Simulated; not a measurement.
# The gap of GeH/GeH (chair multilayer): a ladder of methods and an error budget, part 2 of 2

The study climbs from cheap functionals to G0W0 on GeH/GeH (chair multilayer) and then asks what each convergence step is worth.

Density functionals, hybrids, G0W0, plane waves, PAW. Known limits of the many-body steps: not at the basis limit; coarse mesh for a sheet; no spin-orbit coupling.

So far. Step 3 (PBE bands): The gap is direct, at Γ. Step 4 (PBE+SOC): The gap stands −0.09 eV against PBE.

## (5) HSE06

HSE06 mixes in a quarter of exact exchange at short range. Exchange couples all pairs of k points, which makes a full band path dear, so levels are read on the mesh and at chosen points.

This step: DFT, HSE06, plane waves, PAW; PAW set soft_1.

File input.yaml:

```yaml
crystal:
  lattice:
    - [4.0468565265, 0.0, 0.0]
    - [-2.0234282633, 3.5046805574, 0.0]
    - [0.0, 0.0, 40.6]
  atoms:
    - { symbol: Ge, position: [0.3333333333, 0.6666666667, 0.4493656809] }
    - { symbol: Ge, position: [0.6666666667, 0.3333333333, 0.4312639235] }
    - { symbol: H, position: [0.3333333333, 0.6666666667, 0.4874590013] }
    - { symbol: H, position: [0.6666666667, 0.3333333333, 0.3930794254] }
    - { symbol: Ge, position: [0.3333333333, 0.6666666667, 0.5687360765] }
    - { symbol: Ge, position: [0.6666666667, 0.3333333333, 0.5506343191] }
    - { symbol: H, position: [0.3333333333, 0.6666666667, 0.6069205746] }
    - { symbol: H, position: [0.6666666667, 0.3333333333, 0.5125409987] }
  periodic: [true, true, false]
kpoints:
  mp_grid: { grid: [3, 3, 1] }
  band_path:
    path: [[0.0, 0.0, 0.0], [0.5, 0.0, 0.0], [0.3333333333, 0.3333333333, 0.0]]
    npoints: 1
hamiltonian:
  xc: hse06
  pseudopotentials: { kind: paw, paw: { folder: soft_1 } }
scf:
  occupations: { method: fixed }
  n_extra_bands: 6
output:
  eigenvalues: true
```

Started as:

```sh
$ dft run input.yaml --threads 4 --pin off --max-ram 17510MiB --backend cpu --events-out ev --progress --plain --runs-dir out
```

Numbers of over 12 decimals in the logs are rounded to 6 here.

Output:

```text
[...]
davidson cushion auto → on  (no smearing: the cushion is to keep the highest requested band from converging to the state above it; pin scf.eigensolver.cushion to override)
Crystal: 8 atoms, lattice volume = 575.827 Å³
Basis set: ecut = 420 eV, 11295 PW (Γ)
Bands: 36, of which v1, the nominal top of the filled ones, is band 30 counted from 1 (29 counted from 0)
Symmetry: 12 space group operations
[...]
k-points: 3 of 9
[...]
Internal energy: -17245.619205 eV  (E = F + TS)
E sigma→0 (E₀):  -17245.619205 eV
Fermi energy:    -5.276477 eV
[...]
--- Band table (eV) ---
  k-point 0: bands = [... 26 lower, -5.3343, -5.3343, -5.2765, -5.2765, -3.4183, -3.1912, -0.7359, -0.5257, ... 2 higher]
  k-point 1: bands = [... 26 lower, -8.2914, -8.0164, -6.6603, -6.5928, -2.5561, -2.2593, -0.5869, -0.2001, ... 2 higher]
  k-point 2: bands = [... 26 lower, -8.7931, -8.7008, -8.4168, -8.4168, -0.7720, -0.4090, -0.4090, 0.3576, ... 2 higher]
  the weakly bound empty levels are not read free of the cell's end (exact_exchange)
[key lines of the parts left out:]
Free energy (F): -17245.619205 eV
```

Elapsed: 32 s, on 4 threads of AMD EPYC 9R45, shared host; peak memory 4.3 GiB.

This step gave:

```
gap                             : 1.858 eV
valence top at                  : Γ
conduction bottom at            : Γ
least direct gap                : 1.858 eV
ionisation potential (top face) : 5.276 eV
electron affinity (top face)    : 3.418 eV
```

The gap stands +0.89 eV against PBE.

## (6) G0W0, 3×3×1 mesh, 193 empty bands, screening to 28 eV, PAW set soft_1 files

G0W0 replaces the xc potential by the self-energy, built once from these orbitals. Only a window of levels is corrected, while the sums run over the empty bands that the input names. This step takes PAW set soft_1 files.

This step: G0W0 on PBE, plane waves, PAW; PAW set soft_1.

Edit input.yaml of step 5 so:

```diff
@@ -17,7 +17,4 @@
   mp_grid: { grid: [3, 3, 1] }
-  band_path:
-    path: [[0.0, 0.0, 0.0], [0.5, 0.0, 0.0], [0.3333333333, 0.3333333333, 0.0]]
-    npoints: 1
 hamiltonian:
-  xc: hse06
+  xc: pbe
   pseudopotentials: { kind: paw, paw: { folder: soft_1 } }
@@ -25,4 +22,7 @@
   occupations: { method: fixed }
-  n_extra_bands: 6
-output:
-  eigenvalues: true
+gw:
+  n_empty_bands: 193
+  ecut_chi: 28
+  qp_bands: [v2, c2]
+  qp_kpoints: band_edges
+  screening: { model: contour_deformation }
```

Output:

```text
[...]
Crystal: 8 atoms, lattice volume = 575.827 Å³
Basis set: ecut = 420 eV, 11295 PW (Γ)
Bands: 38, of which v1, the nominal top of the filled ones, is band 30 counted from 1 (29 counted from 0)
Symmetry: 12 space group operations
[...]
k-points: 3 of 9
[...]
0    31     -3.8591   -10.0336    -3.5703   -14.3184  0.7109    -3.0992    -3.1447  root
     0    32     -3.5808    -9.5280    -3.6067   -13.7540  0.6999    -2.9194    -2.9615  root
     1    29     -6.1045   -15.3670     2.4384   -13.0104  0.6877    -6.0230    -6.0226  root
     1    30     -6.0402   -15.4361     2.4210   -13.1151  0.6903    -5.9406    -5.9401  root
     1    31     -2.8822    -7.3573    -3.6560   -11.3789  0.7112    -2.5081    -2.5166  root
     1    32     -2.6068    -7.6907    -3.7715   -11.8757  0.6981    -2.1788    -2.1933  root
[key lines of the parts left out:]
SCF converged after 9 iterations
Free energy (F): -17241.851975 eV
Fermi energy:    -4.804689 eV
```

Run time: 5.7 s. Hardware: 4 threads; peak memory 1.4 GiB.

This step gave:

| Item | Value |
| --- | --- |
| bands summed | 223 |
| plane waves in the screening matrix | 197 |
| G0W0 gap on the mesh | 1.461 eV |
| k of the valence top | 0, 0, 0 |
| k of the conduction bottom | 0, 0, 0 |
| starting gap on the mesh | 0.9456 eV |
| least direct G0W0 gap on the computed points | 1.461 eV |

The gap on the mesh goes from 0.95 eV to 1.46 eV, a correction of +0.52 eV. Between the two edge states, bare exchange in place of the xc potential would open the gap by 6.28 eV, and correlation takes back 5.76 eV. The start differs from the 0.97 eV found before because the density comes from another mesh.

## (7) G0W0, 3×3×1 mesh, 462 empty bands, screening to 50 eV, PAW set soft_1 files

Another rung: the empty bands reach about as high as the screening cutoff, so the two stay in balance.

Edit input.yaml of step 6 so:

```diff
@@ -22,5 +22,6 @@
   occupations: { method: fixed }
+  convergence: { dr2_threshold: 1.0e-10 }
 gw:
-  n_empty_bands: 193
-  ecut_chi: 28
+  n_empty_bands: 462
+  ecut_chi: 50.0
   qp_bands: [v2, c2]
```

Output:

```text
[...]
Crystal: 8 atoms, lattice volume = 575.827 Å³
Basis set: ecut = 420 eV, 11295 PW (Γ)
Bands: 38, of which v1, the nominal top of the filled ones, is band 30 counted from 1 (29 counted from 0)
Symmetry: 12 space group operations
[...]
k-points: 3 of 9
[...]
SCF iter   1: F=—  HF=-17242.826510 eV  |F-HF|=—  |Δ(HF+E_count)|=         —  Δρ=2.79e-2  dr2=3.71e0  ethr=3.10e-3  ⟨swp⟩=6.0  Hψ=442  notcnv=0  defer=17
[...]
SCF iter  12: F=-17241.851975 eV  HF=-17241.851975 eV  |F-HF|=4.37e-11  |Δ(HF+E_count)|=  5.09e-11  Δρ=6.08e-8  dr2=2.33e-11  ethr=1.00e-12  ⟨swp⟩=3.0  Hψ=228  notcnv=0
SCF 1 converged in 12 iterations: F = -17241.851975 eV  dr2 = 2.33e-11
[...]
G₀W₀ screening: q 1/3
[... further progress lines ...]
[...]
SCF converged after 12 iterations
Free energy (F): -17241.851975 eV
[...]
Internal energy: -17241.851975 eV  (E = F + TS)
E sigma→0 (E₀):  -17241.851975 eV
Fermi energy:    -4.804688 eV
[...]
--- Band table (eV) ---
  k-point 0: bands = [... 26 lower, -4.8591, -4.8591, -4.8047, -4.8047, -3.8591, -3.5808, -1.0181 (-1.0181°), -0.7486, ... 4 higher]
  k-point 1: bands = [... 26 lower, -7.5250, -7.2968, -6.1045, -6.0402, -2.8822, -2.6067, -0.9986, -0.5542 (-0.5542°), ... 4 higher]
  k-point 2: bands = [... 26 lower, -8.1253, -8.0351, -7.6566, -7.6566, -1.0528, -0.8527, -0.8527, 0.0125, ... 4 higher]
  ° read free of the cell's end (the report's vacuum.weakly_bound_levels)
[...]
0    29     -4.8047   -15.9321     1.8737   -13.9368  0.6965    -4.9271    -4.9263  root
     0    30     -4.8047   -15.9321     1.8737   -13.9368  0.6965    -4.9271    -4.9263  root
     0    31     -3.8591   -10.0336    -3.7506   -14.3184  0.7053    -3.3054    -3.3249  root
     0    32     -3.5808    -9.5280    -3.7879   -13.7540  0.6946    -3.1273    -3.1426  root
     1    29     -6.1045   -15.3670     2.1543   -13.0104  0.6841    -6.3094    -6.3067  root
     1    30     -6.0402   -15.4360     2.1309   -13.1151  0.6865    -6.2323    -6.2302  root
     1    31     -2.8822    -7.3573    -3.8143   -11.3789  0.7089    -2.6721    -2.6750  root
     1    32     -2.6067    -7.6907    -3.9419   -11.8757  0.6954    -2.3591    -2.3637  root
```

Run time: 16 s. Hardware: 4 threads; peak memory 3 GiB; 59 s of CPU time.

Numbers from this step:

```
bands summed                                 : 492
plane waves in the screening matrix          : 485
q-points in the mesh                         : 9
G0W0 gap on the mesh                         : 1.601 eV
k of the valence top                         : 0, 0, 0
k of the conduction bottom                   : 0, 0, 0
starting gap on the mesh                     : 0.9456 eV
Z at the valence top                         : 0.6965
Z at the conduction bottom                   : 0.7053
least direct G0W0 gap on the computed points : 1.601 eV
```

Against the run with 3×3×1 mesh, 193 empty bands, screening to 28 eV, PAW set soft_1 files, the gap moves by +0.14 eV.

Limits: finite bands, cutoff and mesh; coarse mesh for a sheet; no spin-orbit coupling. v1 is the top filled band, c1 the lowest empty one. The levels before and after the correction (eV, zero at the valence-band top of each column):

|  | conduction bottom | valence top |
| --- | --- | --- |
| Kohn-Sham | 0.95 | 0.00 |
| G0W0 | 1.60 | 0.00 |

|  | level | occupation | energy (eV) |
| --- | --- | --- | --- |
| Kohn-Sham | Γ v2-v1 | 2 | 0.000 |
| Kohn-Sham | Γ c1 | 0 | 0.946 |
| Kohn-Sham | Γ c2 | 0 | 1.224 |
| G0W0 | Γ v2-v1 | 2 | 0.000 |
| G0W0 | Γ c1 | 0 | 1.601 |
| G0W0 | Γ c2 | 0 | 1.784 |

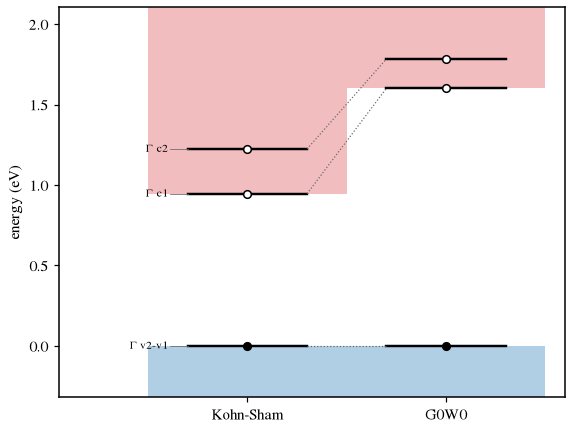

Levels before and after the correction. Shaded: valence and conduction bands. Filled marks are occupied levels, open marks empty ones.

The parts of the quasiparticle energy at the two band edges (eV; QP = start + Σx + Σc − Vxc):

| run | edge | start | Σx | Σc | Vxc | Z | QP |
| --- | --- | --- | --- | --- | --- | --- | --- |
| 223 bands | valence top | -4.80 | -15.93 | 2.19 | -13.94 | 0.70 | -4.61 |
| 223 bands | conduction bottom | -3.86 | -10.03 | -3.57 | -14.32 | 0.71 | -3.14 |
| 492 bands | valence top | -4.80 | -15.93 | 1.87 | -13.94 | 0.70 | -4.93 |
| 492 bands | conduction bottom | -3.86 | -10.03 | -3.75 | -14.32 | 0.71 | -3.32 |

## (8) The ladder

Times are wall times on 4 threads of AMD EPYC 9R45, shared host, good to a factor of about two. G0W0 rows are gaps on the mesh, lowered by the amount that the mesh misses the start's edges, a rough step that assumes the same correction there.

| level | gap (eV) | least direct gap (eV) | time |
| --- | --- | --- | --- |
| PBE | 0.97 | 0.97 | 2.9 s |
| PBE+SOC | 0.87 | 0.87 | 11 s |
| HSE06 | 1.86 | 1.86 | 32 s |
| G0W0@PBE (193 empty bands) | 1.46 | - | 5.7 s |
| G0W0@PBE (462 empty bands) | 1.60 | - | 16 s |

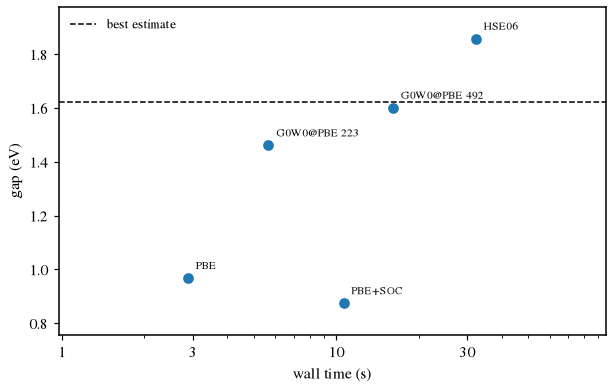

Result against wall time.

## (9) Adding up the best estimate

| term | eV | running total (eV) |
| --- | --- | --- |
| G0W0 on the mesh, top rung | 1.601 | 1.601 |
| to the limit, by a line in one over the bands through the two top rungs | +0.116 | 1.717 |
| spin-orbit change, from PBE | −0.094 | 1.624 |

## (10) Results

| Quantity | Value |
| --- | --- |
| PBE gap | 0.97 eV, direct |
| HSE06 | 1.86 eV |
| G0W0, top rung on the mesh | 1.60 eV |
| best estimate, G0W0@PBE with spin-orbit change | 1.62 eV |
| GW settings of the top rung | 3×3×1 mesh, 462 empty bands, screening to 50 eV, PAW set soft_1 files |
| known limits | one-shot GW, static lattice; one k mesh, untested; coarse mesh for a sheet |

**Reading.** The best estimate for G0W0@PBE is 1.62 eV, direct on the mesh, against 0.87 eV at the start (both with spin-orbit coupling). The limit rests on the two highest rungs, unchecked by another pair. Among the functionals HSE06 comes nearest: +0.14 eV from the estimate without its spin-orbit term (1.72 eV). All runs took 77 s, 28 % of it in G0W0. The mesh in the plane is coarse for a sheet; gap and any exciton binding can still move on denser ones.

[Paths, hosts, dates, memory and timing lines, banners, echoed tables and standing remarks are left out of the program output.]

[Logs are printed without paths, hosts, clocks, repeated set-up lines and the standing remarks that a program may print on its own settings, such as how far it seeks lower states.]

[Runs of the session that timed out or met a known fault of the program may be left out.]

[Cells called generated may have been cut or substituted from an entry of the Crystallography Open Database or the Materials Project.]

[Hosts, paths, dates, database ids (printed as entryN), source tags and the programs' standing remarks are cut or masked in the printed files.]
